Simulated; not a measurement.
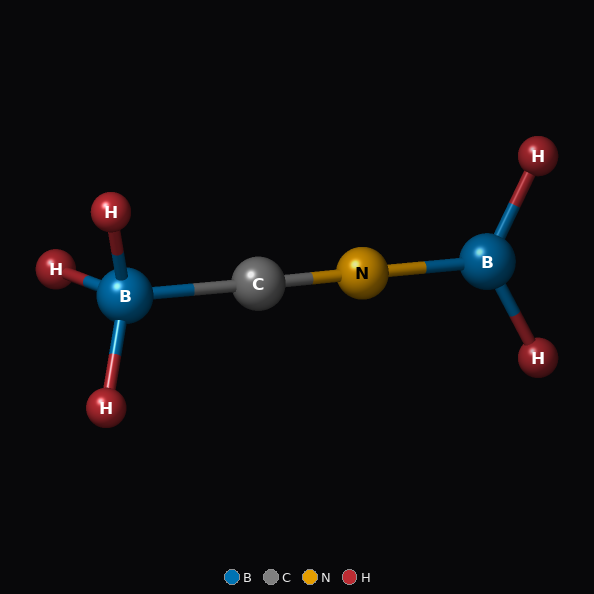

Computed geometry: PBE-D4/def2-SVP optimisation. No frequency run is at hand to confirm it as a minimum. Level of theory: RKS PBE-D4/def2-SVP.

What is the dispersion correction?

Answer. −11.9 kJ/mol.

What is the dipole moment?

Answer. 3.03 D.

Time and hardware: the run behind this (9 atoms in its input) took 24 s of wall time on 2 threads of Arm Neoverse V2. The host was shared with other jobs. The program was a development build.
